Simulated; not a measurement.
# 4-layer 1T-SnBrI (AA) in a perpendicular field

What dipole does a perpendicular field induce in the 4-layer 1T-SnBrI (AA), and does the gap follow? A positive field points along +c.

Program: an electronic-structure code. Level of theory: plane-wave DFT, PBE-D3(BJ), built-in PAW. Results are calculated unless marked as measured.

## (1) Set-up

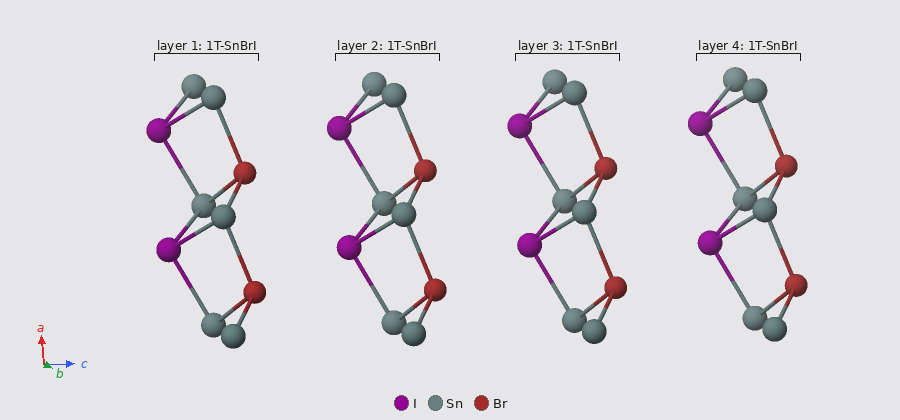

The starting structure, seen from the side, with the c axis across the page (iodine purple, tin teal, bromine red). 2×1×1 cells are drawn. Some periodic images of atoms are drawn too.

The cell holds 12 atoms: 4 I, 4 Sn and 4 Br. Cell: a = 4.062 Å, b = 4.062 Å, c = 69.449 Å, α = 90.0°, β = 90.0°, γ = 120.0°. Regions: layer 1: 1T-SnBrI, 3 atoms (1 I, 1 Sn and 1 Br); layer 2: 1T-SnBrI, 3 atoms (1 I, 1 Sn and 1 Br); layer 3: 1T-SnBrI, 3 atoms (1 I, 1 Sn and 1 Br); layer 4: 1T-SnBrI, 3 atoms (1 I, 1 Sn and 1 Br). Vacuum lies along c.

## (2) Relaxing the slab

The starting cell is a guess, so the in-plane lattice and the atoms are relaxed first, with the slab cut off from its images along the normal.

Contents of input.yaml:

```yaml
crystal:
  lattice:
    - [4.0621765, 0.0, 0.0]
    - [-2.03108825, 3.5179480437, 0.0]
    - [0.0, 0.0, 69.4494766118]
  atoms:
    - { symbol: I, position: [0.6666666667, 0.3333333333, 0.3614138108] }
    - { symbol: Sn, position: [0.0, 0.0, 0.381547673] }
    - { symbol: Br, position: [0.3333333333, 0.6666666667, 0.3956094487] }
    - { symbol: I, position: [0.6666666667, 0.3333333333, 0.4424060577] }
    - { symbol: Sn, position: [0.0, 0.0, 0.4625399199] }
    - { symbol: Br, position: [0.3333333333, 0.6666666667, 0.4766016955] }
    - { symbol: I, position: [0.6666666667, 0.3333333333, 0.5233983045] }
    - { symbol: Sn, position: [0.0, 0.0, 0.5435321667] }
    - { symbol: Br, position: [0.3333333333, 0.6666666667, 0.5575939423] }
    - { symbol: I, position: [0.6666666667, 0.3333333333, 0.6043905513] }
    - { symbol: Sn, position: [0.0, 0.0, 0.6245244135] }
    - { symbol: Br, position: [0.3333333333, 0.6666666667, 0.6385861892] }
  periodic: [true, true, false]
kpoints:
  mp_grid: { grid: [12, 12, 1] }
hamiltonian:
  xc: pbe
  dispersion: d3bj
scf:
  occupations: { method: fermi_dirac, width: 0.05 }
  convergence: { dr2_threshold: 1.0e-09 }
relax:
  f_tol: 0.004
  max_steps: 90
  cell: {}
output:
  write_potential: true
  write_density: true
  volumetric_format: npy
```

The run is started by

```sh
$ dft run input.yaml --threads 4 --pin off --max-ram 12288MiB --backend cpu --events-out ev --progress --plain --runs-dir out
```

Numbers of over 12 decimals in the logs are rounded to 6 here.

Output:

```text
Warning: relax.cell: scf.convergence.dr2_threshold = 1e-9 eV is looser than the 1.40263621404e-10 eV advised for a relaxation that steers and ends on the stress (1e-10 eV for each atom of the cell: 12, times the square of relax.cell.stress_2d_tol = 0.05 N/m over 29.2 Å (the atoms' height at the walk's start and 5 Å past either face), 1.709e-2 GPa, over a crystal's default 0.05). What an SCF threshold leaves in a stress goes as its square root, and in the free energy as the threshold itself, and one threshold admits the most on a small cell: [figures from the program's tests cut] Set scf.convergence.dr2_threshold to 1.40263621404e-10 eV or tighter. [rest of the remark cut]
Engine: dft, aarch64-unknown-linux-gnu
Pseudopotentials: kind: paw
Pseudopotential: I, paw, valence charge 17, recommended cutoff 420 eV (normal), I.paw
Pseudopotential: Sn, paw, valence charge 14, recommended cutoff 420 eV (normal), Sn.paw
Pseudopotential: Br, paw, valence charge 7, recommended cutoff 420 eV (normal), Br.paw
Functional definition: PBE
  parameter kappa = 0.804
  parameter beta = 0.066725
  exchange = pbe_x(kappa = kappa, mu = beta*pi^2/3)
  correlation = pbe_c(beta = beta)
Crystal: 12 atoms, lattice volume = 992.470 Å³
Basis set: ecut = 420 eV, 19373 PW (Γ), exchange–correlation on 60×60×960 points (8 copies of the dense FFT grid, shifted against one another)
Bands: 92, of which v1, the nominal top of the filled ones, is band 76 counted from 1 (75 counted from 0)
Symmetry: 6 space group operations
Space group: P3m1 (ITA 156), of the structure as read, at distance tolerance 1.0e-4 Å
k-points: 19 of 144 (time reversal used)
Non-local potential: I, projectors of the file, l = 0: 2, l = 1: 2, l = 2: 2, l = 3: 2
Non-local potential: Sn, projectors of the file, l = 0: 2, l = 1: 2, l = 2: 2, l = 3: 2
Non-local potential: Br, projectors of the file, l = 0: 2, l = 1: 2, l = 2: 2
PAW form: soft (Blöchl's): semilocal exchange-correlation on the pseudo side does not see the compensation charge
PAW one-centre angular grid: I, 590 points (default); XC on 64 Gauss nodes
PAW one-centre angular grid: Sn, 590 points (default); XC on 64 Gauss nodes
PAW one-centre angular grid: Br, 110 points (default); XC on 64 Gauss nodes
Initial density: superposition of atomic densities (neutral atoms: chi_scale 0, normalization atom), corrected by the library's trained network
Initial wavefunctions: pseudopotential atomic-orbital guess
Functional: x = pbe(κ = 0.804, μ = 0.219515), c = pbe(β = 0.066725)
SCF iter   1: F=—  HF=-65277.774585 eV  |F-HF|=—  |Δ(HF+E_count)|=         —  Δρ=2.60e-3  dr2=5.42e0  ethr=1.77e-3  ⟨swp⟩=15.9  Hψ=12108  notcnv=0  defer=62
preconditioner: auto → LDOS  [metal: Δε(μ)=0.036 eV  Ē_g=9.518 eV  σ=0.050 eV  W_gap=0.18  n_scr=158 (ndim 8)  ℏωp=9.4 eV  f_vac=0.672  D(μ)=1.76/eV (n_scr^D=12)  β→1.0]
SCF iter   2: F=—  HF=-65277.789440 eV  |F-HF|=—  |Δ(HF+E_count)|=   1.49e-2  Δρ=3.34e-3  dr2=4.97e-1  ethr=1.77e-3  ⟨swp⟩=4.2  Hψ=2824  notcnv=0  defer=141
SCF iter   3: F=—  HF=-65277.695875 eV  |F-HF|=—  |Δ(HF+E_count)|=   9.36e-2  Δρ=8.98e-4  dr2=1.98e-2  ethr=3.27e-4  ⟨swp⟩=4.1  Hψ=2903  notcnv=0  defer=141
SCF iter   4: F=—  HF=-65277.698536 eV  |F-HF|=—  |Δ(HF+E_count)|=   2.66e-3  Δρ=7.53e-4  dr2=5.77e-2  ethr=1.30e-5  ⟨swp⟩=3.4  Hψ=4130  notcnv=0  defer=141
SCF iter   5: F=—  HF=-65277.692147 eV  |F-HF|=—  |Δ(HF+E_count)|=   6.39e-3  Δρ=2.74e-4  dr2=5.86e-3  ethr=1.30e-5  ⟨swp⟩=2.9  Hψ=3017  notcnv=0  defer=136
SCF iter   6: F=—  HF=-65277.691484 eV  |F-HF|=—  |Δ(HF+E_count)|=   6.63e-4  Δρ=9.66e-5  dr2=4.91e-4  ethr=3.86e-6  ⟨swp⟩=3.1  Hψ=2591  notcnv=0  defer=132
SCF iter   7: F=—  HF=-65277.691475 eV  |F-HF|=—  |Δ(HF+E_count)|=   9.05e-6  Δρ=5.19e-5  dr2=2.42e-4  ethr=3.23e-7  ⟨swp⟩=3.0  Hψ=3113  notcnv=0  defer=132
SCF iter   8: F=—  HF=-65277.691456 eV  |F-HF|=—  |Δ(HF+E_count)|=   1.87e-5  Δρ=2.41e-5  dr2=3.08e-5  ethr=1.59e-7  ⟨swp⟩=2.2  Hψ=1973  notcnv=0  defer=132
SCF iter   9: F=—  HF=-65277.691467 eV  |F-HF|=—  |Δ(HF+E_count)|=   1.09e-5  Δρ=1.49e-5  dr2=9.45e-6  ethr=2.02e-8  ⟨swp⟩=2.7  Hψ=2701  notcnv=0  defer=132
SCF iter  10: F=—  HF=-65277.691578 eV  |F-HF|=—  |Δ(HF+E_count)|=   1.10e-4  Δρ=6.45e-6  dr2=1.43e-6  ethr=6.22e-9  ⟨swp⟩=2.8  Hψ=2475  notcnv=0  defer=132
SCF iter  11: F=—  HF=-65277.691578 eV  |F-HF|=—  |Δ(HF+E_count)|=   2.58e-7  Δρ=2.65e-6  dr2=1.14e-7  ethr=9.43e-10  ⟨swp⟩=3.0  Hψ=2899  notcnv=0  defer=132
SCF iter  12: F=—  HF=-65277.691578 eV  |F-HF|=—  |Δ(HF+E_count)|=   5.29e-8  Δρ=1.25e-6  dr2=1.88e-8  ethr=7.49e-11  ⟨swp⟩=3.3  Hψ=3150  notcnv=0  defer=132
SCF iter  13: F=—  HF=-65277.691578 eV  |F-HF|=—  |Δ(HF+E_count)|=   2.83e-8  Δρ=3.25e-7  dr2=2.80e-9  ethr=1.24e-11  ⟨swp⟩=3.2  Hψ=3210  notcnv=0  defer=132
SCF iter  14: F=-65277.691578 eV  HF=-65277.691578 eV  |F-HF|=1.99e-9  |Δ(HF+E_count)|=   1.62e-9  Δρ=1.18e-7  dr2=2.23e-10  ethr=1.00e-12  ⟨swp⟩=11.8  Hψ=13235  notcnv=0
SCF 1 converged in 14 iterations: F = -65277.691578 eV  dr2 = 2.23e-10
  greatest PAW one-centre occupation: 0.999 electrons in one spin orbital (limit 2), on the I atom at site 9 (counted from 0), in its partial waves of l = 2
relax step   1: F+E_penalty+E_count = -65277.69157800 eV  Δ(F+E_penalty+E_count) = +0.000e0 eV  max|allowed force component| = 5.289e0 eV/Å  Δτ_max = 0.0000 Å  P = +81.348 N/m  Ω = 992.470 Å³  fix = [c, alpha, beta]  reactions: c +0.000 N/m  (14 SCF iters, accepted)
Crystal: 12 atoms, lattice volume = 1043.813 Å³
Basis set: ecut = 420 eV, 20147 PW (Γ), exchange–correlation on 60×60×960 points (8 copies of the dense FFT grid, shifted against one another)
Initial density: handed on by an earlier stage of this run
Initial wavefunctions: those handed on with the density
iter 1 solved again at ethr=1.35e-4 eV; its pass at ethr=3.10e-3 eV (dr2=2.05e-1 eV) is discarded
SCF iter   1: F=—  HF=-65285.976710 eV  |F-HF|=—  |Δ(HF+E_count)|=         —  Δρ=3.23e-3  dr2=2.11e-1  ethr=1.35e-4  ⟨swp⟩=5.3  Hψ=12269  notcnv=0
preconditioner: auto → Resta (q_TF=auto, 1.979 Å⁻¹)  ε∞=2.0  [insulator: Δε(μ)=0.567 eV  Ē_g=9.052 eV  σ=0.050 eV  W_gap=0.99  n_scr=168 (ndim 8)  ℏωp=9.2 eV  f_vac=0.668  D(μ)=0.00/eV (n_scr^D=0)  ε∞_Penn≈2.0  vacuum switching on, ρ_ref=5.9e-3 e/Å³]
SCF iter   2: F=—  HF=-65285.974061 eV  |F-HF|=—  |Δ(HF+E_count)|=   2.65e-3  Δρ=1.91e-3  dr2=1.03e0  ethr=1.35e-4  ⟨swp⟩=3.7  Hψ=4651  notcnv=0  defer=140  recentre
preconditioner: auto → LDOS  [insulator: Δε(μ)=0.144 eV  Ē_g=8.981 eV  σ=0.050 eV  W_gap=0.57  n_scr=168 (ndim 8)  ℏωp=9.2 eV  f_vac=0.668  D(μ)=1.19/eV (n_scr^D=10)  ε∞_Penn≈2.0  β→1.0]
[...]
Initial wavefunctions: pseudopotential atomic-orbital guess (no wavefunctions were taken with the density)
iter 1 solved again at ethr=2.67e-6 eV; its pass at ethr=3.10e-3 eV (dr2=4.06e-3 eV) is discarded
SCF iter   1: F=—  HF=-65291.826620 eV  |F-HF|=—  |Δ(HF+E_count)|=         —  Δρ=6.63e-4  dr2=1.62e-4  ethr=2.67e-6  ⟨swp⟩=4.1  Hψ=16164  notcnv=0
preconditioner: auto → Resta (q_TF=auto, 1.944 Å⁻¹)  ε∞=2.1  [insulator: Δε(μ)=1.440 eV  Ē_g=8.905 eV  σ=0.050 eV  W_gap=1.00  n_scr=180 (ndim 8)  ℏωp=9.2 eV  f_vac=0.616  D(μ)=0.00/eV (n_scr^D=0)  ε∞_Penn≈2.1  vacuum switching on, ρ_ref=5.8e-3 e/Å³]
SCF iter   2: F=—  HF=-65291.899385 eV  |F-HF|=—  |Δ(HF+E_count)|=   7.28e-2  Δρ=3.33e-4  dr2=5.53e-5  ethr=1.06e-7  ⟨swp⟩=3.2  Hψ=3673  notcnv=0
SCF iter   3: F=—  HF=-65291.925020 eV  |F-HF|=—  |Δ(HF+E_count)|=   2.56e-2  Δρ=1.33e-4  dr2=4.82e-5  ethr=3.64e-8  ⟨swp⟩=3.2  Hψ=3016  notcnv=0  defer=2
SCF iter   4: F=—  HF=-65291.930236 eV  |F-HF|=—  |Δ(HF+E_count)|=   5.22e-3  Δρ=3.95e-5  dr2=7.08e-6  ethr=3.17e-8  ⟨swp⟩=2.3  Hψ=2441  notcnv=0  defer=2
SCF iter   5: F=—  HF=-65291.931066 eV  |F-HF|=—  |Δ(HF+E_count)|=   8.29e-4  Δρ=1.09e-5  dr2=9.22e-7  ethr=4.66e-9  ⟨swp⟩=2.7  Hψ=2351  notcnv=0  defer=3
SCF iter   6: F=—  HF=-65291.931124 eV  |F-HF|=—  |Δ(HF+E_count)|=   5.88e-5  Δρ=3.07e-6  dr2=5.86e-7  ethr=6.07e-10  ⟨swp⟩=2.8  Hψ=2549  notcnv=0  defer=3
SCF iter   7: F=—  HF=-65291.931128 eV  |F-HF|=—  |Δ(HF+E_count)|=   3.49e-6  Δρ=1.13e-6  dr2=1.81e-8  ethr=3.86e-10  ⟨swp⟩=1.8  Hψ=1885  notcnv=0  defer=3
SCF iter   8: F=—  HF=-65291.931129 eV  |F-HF|=—  |Δ(HF+E_count)|=   6.62e-7  Δρ=4.14e-7  dr2=3.62e-9  ethr=1.19e-11  ⟨swp⟩=3.0  Hψ=3591  notcnv=0  defer=3
SCF iter   9: F=—  HF=-65291.931129 eV  |F-HF|=—  |Δ(HF+E_count)|=   9.73e-8  Δρ=2.00e-7  dr2=3.52e-9  ethr=1.00e-12  ⟨swp⟩=18.8  Hψ=13382  notcnv=0
iter 10 met the thresholds in force, and the SCF goes on: an eigenvalue changes by 1.76 meV, over its tolerance of 1.12 meV (output.eigenvalues, Limitations)
SCF iter  10: F=-65291.931129 eV  HF=-65291.931129 eV  |F-HF|=1.03e-9  |Δ(HF+E_count)|=  2.47e-10  Δρ=8.17e-8  dr2=3.05e-10  ethr=1.00e-12  ⟨swp⟩=7.7  Hψ=10400  notcnv=0
iter 11 met the thresholds in force, and the SCF goes on: an eigenvalue changes by 2.17 meV, over its tolerance of 1.02 meV (output.eigenvalues, Limitations)
SCF iter  11: F=-65291.931129 eV  HF=-65291.931129 eV  |F-HF|=8.85e-9  |Δ(HF+E_count)|=   7.67e-9  Δρ=3.69e-8  dr2=1.68e-11  ethr=1.00e-12  ⟨swp⟩=7.4  Hψ=9179  notcnv=0
Mixer restart at iter 11: flushing history
SCF iter  12: F=-65291.931129 eV  HF=-65291.931129 eV  |F-HF|=1.15e-9  |Δ(HF+E_count)|=   9.74e-9  Δρ=3.75e-8  dr2=2.32e-10  ethr=1.00e-12  ⟨swp⟩=7.7  Hψ=9690  notcnv=0
SCF 15 converged in 12 iterations: F = -65291.931129 eV  dr2 = 2.32e-10
relax step  15: F+E_penalty+E_count = -65291.93112870 eV  Δ(F+E_penalty+E_count) = -8.605e-3 eV  max|allowed force component| = 1.155e-3 eV/Å  Δτ_max = 0.0000 Å  P = +0.008 N/m  Ω = 1160.445 Å³  fix = [c, alpha, beta]  reactions: c +0.000 N/m  stress off target by 7.78e-3 N/m on what of the cell is left free  SCF on the basis re-selected at this cell (its energy is not comparable with the rows above)  (12 SCF iters)
basis re-selected at this cell: Δ(F+E_penalty+E_count) = -8.605e-3 eV, ΔP = -0.008 N/m vs the last step (what re-selecting the basis moved, of the pressure what is left beyond the Pulay correction that the steps carried, after the strain that the cell walked since its last selection, with what the two solves' SCF thresholds leave and, on support functions, any second-order correction that the steps lacked; it is no m [...]
WARN: The output density's exchange-correlation potential varies sharply where the density is thin. Do not read a vacuum level from v_tot or v_xc, or from such a field of the output density. On a cell that repeats whose density bears no net charge and no dipole along the vacuum's axis use v_es (v_loc + v_h of the components); under efield.dipole_correction with no amplitude use v_es + v_field, which holds any externa [...]
SCF converged after 12 iterations
an eigenvalue changed by more than its tolerance at an iteration that met the thresholds in force, so the SCF went on 2 times, its first undamped step at iteration 11: the last check found none over its tolerance
Free energy (F): -65291.931129 eV
Harris-Foulkes:  -65291.931129 eV  (|F-HF|=1.15e-9)
Internal energy: -65291.931129 eV  (E = F + TS)
E sigma→0 (E₀):  -65291.931129 eV
Entropy (-TS):   -0.000000 eV (-0.000 meV/atom)
Fermi energy:    -4.971287 eV
--- Per-component energies (eV) ---
  E_band       = -3865.702319
  E_kinetic    = 2022.436504
  E_local      = -1092698.599528  (includes V_loc(G=0)·N_el)
  E_nonlocal   = -215.821696
  E_hartree    = 545717.288389
  E_xc         = -3101.598982
  E_vxc        = -1311.365836  (∫ρ·V_xc dr)
  E_paw        = -44774.562849  (= ΣΔE_a)
  E_vpaw       = -3096.919666  (= ΣTr[D̂ρ^β])
  E_aug_tail   = 0.000002  (compensation charges beyond the density's cutoff)
  E_ewald      = 527761.933576
  E_disp       = -3.006544  (pairwise vdW)
  E_smearing   = -0.000000  (= −TS)
  E_closure    = -0.000000  (closes the sum)
  Σ components = -65291.931129   (vs F -65291.931129, Δ=0.00e0)
--- Forces (eV/Å), atoms counted from 1 ---
  atom   1  I     -0.00000000     0.00000000     0.00036065
  atom   2  Sn     0.00000000     0.00000000    -0.00012687
  atom   3  Br     0.00000000    -0.00000000     0.00032404
  atom   4  I      0.00000000     0.00000000    -0.00027724
  atom   5  Sn     0.00000000     0.00000000     0.00033489
  atom   6  Br     0.00000000    -0.00000000    -0.00056050
  atom   7  I      0.00000000     0.00000000    -0.00031451
  atom   8  Sn     0.00000000     0.00000000     0.00073267
  atom   9  Br     0.00000000    -0.00000000     0.00008704
  atom  10  I      0.00000000     0.00000000     0.00028278
  atom  11  Sn     0.00000000     0.00000000    -0.00115532
  atom  12  Br    -0.00000000    -0.00000000     0.00031184
  max |Σ_I F_I| component: 5.28e-7 eV/Å
--- 2D stress c σ (N/m, compression-positive) ---
        0.007784       0.000000      -0.000000
        0.000000       0.007784       0.000000
       -0.000000       0.000000       0.000000
  P = ½ c Tr σ = 0.0078 N/m
--- Band table (eV; the first three rows and the last of 19) ---
  k-point 0: bands = [... 72 lower, -6.6130, -6.6130, -6.2805, -5.8981, -4.3402, -4.0302, -3.7581, -3.4764, ... 12 higher]
  k-point 1: bands = [... 72 lower, -6.6384, -6.4426, -6.1745, -5.8660, -4.1306, -3.8476, -3.5765, -3.2996, ... 12 higher]
  k-point 2: bands = [... 72 lower, -6.6360, -6.3489, -6.0785, -5.8033, -3.8804, -3.5828, -3.3118, -3.1713, ... 12 higher]
  k-point 18: bands = [... 72 lower, -6.7544, -6.4277, -6.1396, -5.8061, -3.1830, -2.7826, -2.7677, -2.4499, ... 12 higher]
  the weakly bound empty levels are not read free of the cell's end (no_gap_told)
--- Relaxed structure (14 steps of the walk, 14 accepted, 1 SCFs on fresh bases) ---
  F+E_penalty+E_count = -65291.93112870 eV   max|allowed force component| = 1.155e-3 eV/Å   (the final SCF, on the basis selected at the relaxed cell)
  cell:  # Å, volume = 1160.4448 Å³
    - [4.392507, 0, 0]
    - [-2.196253, 3.804023, 0]
    - [0, 0, 69.4494766118]
  atoms:
    - { symbol: I, position: [0.666667, 0.333333, 0.330951] }
    - { symbol: Sn, position: [-4.990607730735614e-17, 0, 0.358778] }
    - { symbol: Br, position: [0.333333, 0.666667, 0.382002] }
    - { symbol: I, position: [0.666667, 0.333333, 0.426923] }
    - { symbol: Sn, position: [-1.727737185079177e-17, 0, 0.454657] }
    - { symbol: Br, position: [0.333333, 0.666667, 0.477852] }
    - { symbol: I, position: [0.666667, 0.333333, 0.522644] }
    - { symbol: Sn, position: [1.4998772308716212e-17, 0, 0.550375] }
    - { symbol: Br, position: [0.333333, 0.666667, 0.573573] }
    - { symbol: I, position: [0.666667, 0.333333, 0.618491] }
    - { symbol: Sn, position: [4.769115723966549e-17, 0, 0.646284] }
    - { symbol: Br, position: [0.333333, 0.666667, 0.669615] }
```

Run time: 21 min. Hardware: 4 threads of Arm Neoverse V1, shared host; peak memory 3.3 GiB; 82 min of CPU time.

Relaxation path:

```
step  energy less that of the first step (eV)  largest force component (eV/Å)  volume (Å³)
   1                                   0.0000                          5.2888       992.47
   2                                  -8.2541                          2.9928      1043.81
   3                                 -11.9026                          1.5949      1092.23
   4                                 -13.3187                          0.6503      1145.66
   5                                 -13.8222                          0.2476      1197.24
   6                                 -13.9799                          0.1107      1220.92
   7                                 -14.0614                          0.0635      1217.39
   8                                 -14.1218                          0.0497      1207.49
   9                                 -14.1683                          0.0359      1194.43
  10                                 -14.2015                          0.0217      1181.11
  11                                 -14.2222                          0.0140      1169.17
  12                                 -14.2306                          0.0143      1159.42
  13                                 -14.2307                          0.0254      1160.90
  14                                 -14.2309                          0.0011      1160.45
 15*                                 -14.2396                          0.0012      1160.45
```

Relaxation steps marked * repeat the geometry before them on a plane-wave basis chosen anew for their cell, so energy and pressure can jump there.

The run keeps the 6 symmetry operations that it works with, so distortions that break them were not tested.

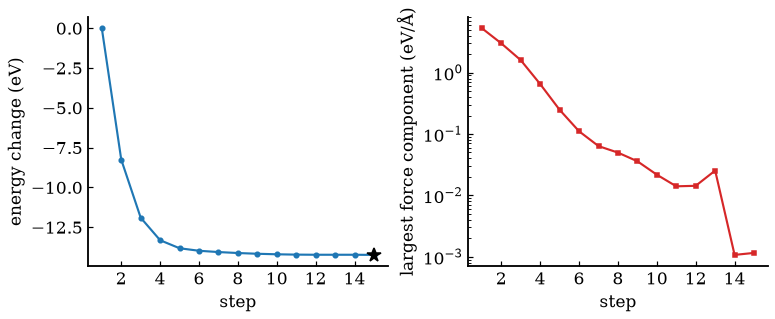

Energy and largest force along the relaxation. Stars mark steps on a basis chosen anew.

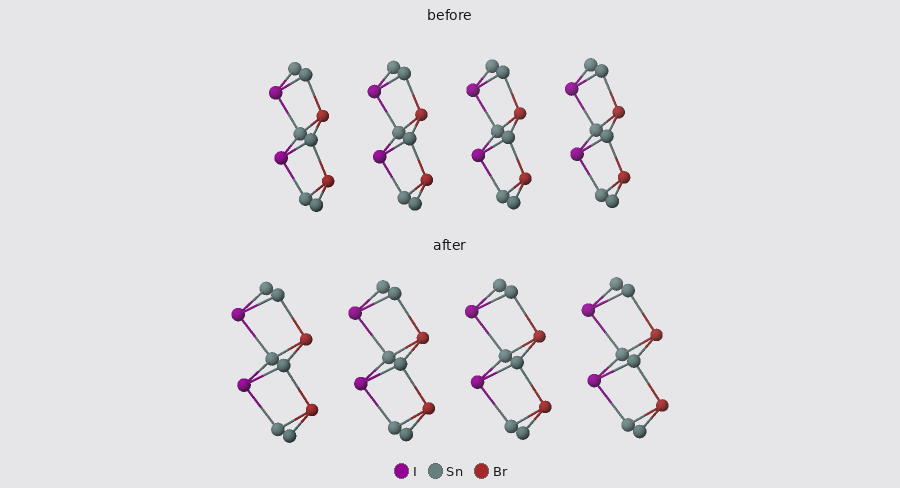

Before and after, at one scale.

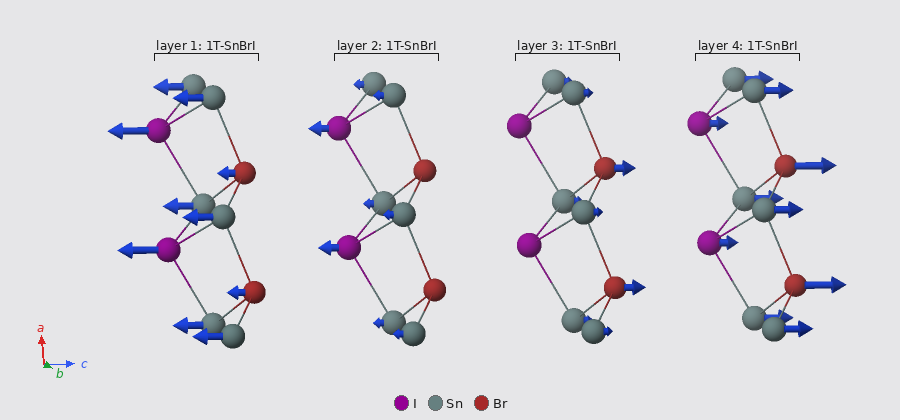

Displacements in the relaxation, scaled, measured against the changing cell; the longest in the cell stands for 2.15 Å. 2×1×1 cells are drawn. Some periodic images of atoms are drawn too.

```
cell as run  before  after  change
      a (Å)   4.062  4.393  +8.1 %
      b (Å)   4.062  4.393  +8.1 %
```

The atoms that moved most (Å, along periodic axes as changes of fractional coordinates times the final cell, across vacuum about the mean position):

```
atom     dx     dy      dz  length
Br12  0.000  0.000   2.155   2.155
  I1  0.000  0.000  -2.116   2.116
 Sn2  0.000  0.000  -1.581   1.581
Sn11  0.000  0.000   1.511   1.511
 Br9  0.000  0.000   1.110   1.110
  I4  0.000  0.000  -1.075   1.075
 I10  0.000  0.000   0.979   0.979
 Br3  0.000  0.000  -0.945   0.945
```

The lattice constant a goes from 4.062 to 4.393 Å.

(Part 1 of 4 ends here.)

[Logs are printed without paths, hosts, clocks, repeated set-up lines and the standing remarks that a program may print on its own settings, such as how far it seeks lower states.]

[Hosts, paths, dates, database ids (printed as entryN), source tags and the programs' standing remarks are cut or masked in the printed files.]

[Maps of the electrostatic potential energy from the program leave out the sawtooth potential of an applied field or a dipole correction, so their vacuum need not be flat; planar profiles and work functions include it.]
